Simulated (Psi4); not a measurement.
# HfH4 (SMILES [H][Hf]([H])([H])[H]): FNO-MP3/def2-TZVPP (core potential, occ tolerance 0.0001)

Aim: the energy change on altering one bond length of HfH4 at FNO-MP3/def2-TZVPP (core potential, occ tolerance 0.0001), from 2 runs. 

The calculation is run with Psi4 1.11.

5 further runs of the same task are left out: 5 set aside as unsound or not needed.

## Step 1: The structure to begin with

HfH4 has 5 atoms, charge 0, and is taken as a singlet. As SMILES, `[H][Hf]([H])([H])[H]`. The shape comes from GFN2-xTB, which is rough for such elements, and wasn't checked as a minimum.

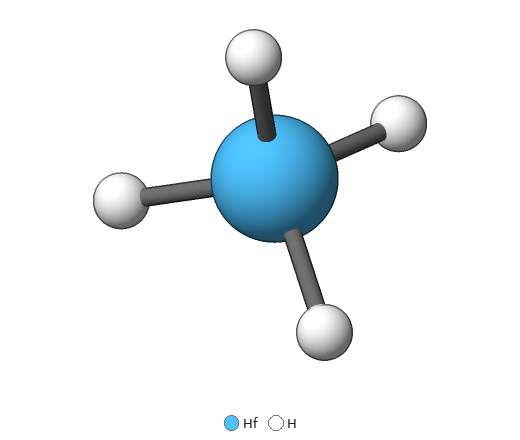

Viewed from a chosen angle; hafnium blue, hydrogen white.

## Step 2: A single-point energy at FNO-MP3/def2-TZVPP (core potential, occ tolerance 0.0001)

The input, h4hf.xyz:

```xyz
5
H4Hf
Hf     0.000070     0.000180    -0.000140
H      0.010430    -0.017760     1.863600
H      1.753220     0.010280    -0.631130
H     -0.886000     1.525370    -0.601880
H     -0.877720    -1.518080    -0.630450
```

The input, run.py:

```python
import numpy as np
from ase.calculators.psi4 import Psi4
from ase.io import read

mol = read('h4hf.xyz')
calc = Psi4(atoms=mol, method='fno-mp3', basis='def2-TZVPP', memory='1600MB', num_threads=1, charge=0, multiplicity=1, label='calc', reference='rhf')
calc.psi4.set_options({'scf_type': 'pk', 'num_frozen_docc': 0, 'occ_tolerance': 0.0001, 'mp_type': 'conv'})
mol.calc = calc

print(f'energy: {mol.get_potential_energy():.6f} eV')
```

The run is started by

```console
python run.py
```

calc.dat:

```text
[...]
    !!!  WARNING: ECP capability is in beta. Please check occupations closely.  !!!
[...]
  Running in c1 symmetry.
[...]
  Nuclear repulsion =   14.673090977386636
[...]
  Multiplicity = 1
[...]
  Nalpha       = 8
  Nbeta        = 8
[...]
    Number of basis functions: 112
[...]
   @RHF iter   1:   -49.69218034862637   -6.55503e-01   1.88345e-03 ADIIS/DIIS
[...]
   @RHF iter  11:   -49.73774899812589   -1.29106e-11   2.97876e-09 DIIS
[...]
    Orbital Energies [Eh]
    ---------------------
    Doubly Occupied:
       1A     -2.950132     2A     -1.618309     3A     -1.618301
       4A     -1.618297     5A     -0.486422     6A     -0.431306
       7A     -0.431251     8A     -0.431228
[...]
  @RHF Final Energy:   -49.73774899812589
   => Energetics <=
    Nuclear Repulsion Energy =             14.6730909773866358
    One-Electron Energy =                -109.6511915283171561
    Two-Electron Energy =                  45.2403515528046256
    Total Energy =                        -49.7377489981258947
[...]
 Multipole Moments:
 ------------------------------------------------------------------------------------
     Multipole            Electronic (a.u.)      Nuclear  (a.u.)        Total (a.u.)
 ------------------------------------------------------------------------------------
 L = 1.  Multiply by 2.5417464519 to convert [e a0] to [Debye]
 Dipole X            :          0.0010626           -0.0006034            0.0004591
 Dipole Y            :          0.0021245           -0.0015689            0.0005556
 Dipole Z            :         -0.0018991            0.0012069           -0.0006922
 Magnitude           :                                                    0.0009993
[...]
      * MP2 total energy:                    -50.062062222914
[...]
      * MP2 total energy:                    -50.062062222914
[...]
      * MP3 total energy:                    -50.087900835142
[...]
```

On the terminal:

```text
energy: -1362.961205 eV
```

Wall time 13 s (1 thread of Intel Xeon Platinum 8488C (Sapphire Rapids), shared host); peak memory 1.1 GiB.

## Step 3: The distorted shape

The input, h4hf.dat:

```
memory 1600 mb

molecule {
  0 1
  Hf    -0.087718    -0.151662    -0.063178
  H     -0.077358    -0.169602     1.800562
  H      1.665432    -0.141562    -0.694168
  H     -0.973788     1.373528    -0.664918
  H     -0.877720    -1.518080    -0.630450
  symmetry c1
}

set reference rhf
set scf_type pk
set num_frozen_docc 0
set occ_tolerance 0.0001
set mp_type conv

result, w = energy('fno-mp3/def2-TZVPP', return_wfn=True)
```

The run is started by

```console
psi4 -n 1 h4hf.dat h4hf.out
```

h4hf.out:

```text
[...]
    !!!  WARNING: ECP capability is in beta. Please check occupations closely.  !!!
[...]
  Running in c1 symmetry.
[...]
  Nuclear repulsion =   15.078825264002292
[...]
  Multiplicity = 1
[...]
  Nalpha       = 8
  Nbeta        = 8
[...]
    Number of basis functions: 112
[...]
   @RHF iter   1:   -49.68861836536429   -6.44334e-01   1.78497e-03 ADIIS/DIIS
[...]
   @RHF iter  11:   -49.72848000815732   -9.25127e-12   2.69850e-09 DIIS
[...]
    Orbital Energies [Eh]
    ---------------------
    Doubly Occupied:
       1A     -2.937139     2A     -1.611695     3A     -1.606272
       4A     -1.606265     5A     -0.492429     6A     -0.446441
       7A     -0.424796     8A     -0.424737
[...]
  @RHF Final Energy:   -49.72848000815732
   => Energetics <=
    Nuclear Repulsion Energy =             15.0788252640022922
    One-Electron Energy =                -110.5150643636386008
    Two-Electron Energy =                  45.7077590914789909
    Total Energy =                        -49.7284800081573195
[...]
 Multipole Moments:
 ------------------------------------------------------------------------------------
     Multipole            Electronic (a.u.)      Nuclear  (a.u.)        Total (a.u.)
 ------------------------------------------------------------------------------------
 L = 1.  Multiply by 2.5417464519 to convert [e a0] to [Debye]
 Dipole X            :         -0.2673447            0.1507515           -0.1165931
 Dipole Y            :         -0.4621129            0.2602213           -0.2018916
 Dipole Z            :         -0.1946601            0.1098905           -0.0847696
 Magnitude           :                                                    0.2480727
[...]
      * MP2 total energy:                    -50.055398706609
[...]
      * MP2 total energy:                    -50.055398706609
[...]
      * MP3 total energy:                    -50.080689565469
[...]
```

Run time: 14 s. Hardware: 1 thread of Intel Xeon Platinum 8488C (Sapphire Rapids), shared host; peak memory 1.1 GiB.

## Step 4: Results

At FNO-MP3/def2-TZVPP (core potential, occ tolerance 0.0001):

```
                                                          quantity         value
                                         first shape: total energy  -50.08790 Eh
                  first shape: HOMO energy (Hartree–Fock orbitals)     -11.73 eV
                  first shape: LUMO energy (Hartree–Fock orbitals)       2.28 eV
                first shape: HOMO–LUMO gap (Hartree–Fock orbitals)      14.02 eV
                                   first shape: correlation energy    -350.2 mEh
                                     distorted shape: total energy  -50.08069 Eh
              distorted shape: HOMO energy (Hartree–Fock orbitals)     -11.56 eV
              distorted shape: LUMO energy (Hartree–Fock orbitals)       2.49 eV
            distorted shape: HOMO–LUMO gap (Hartree–Fock orbitals)      14.05 eV
                               distorted shape: correlation energy    -352.2 mEh
energy change with the Hf1–H5 bond shortened from 1.864 to 1.677 Å      0.196 eV
```

What this shows: With the Hf1–H5 bond shortened from 1.864 to 1.677 Å the energy rises by 0.20 eV (18.9 kJ/mol). The first shape isn't relaxed at this level, so the change isn't measured from a minimum.
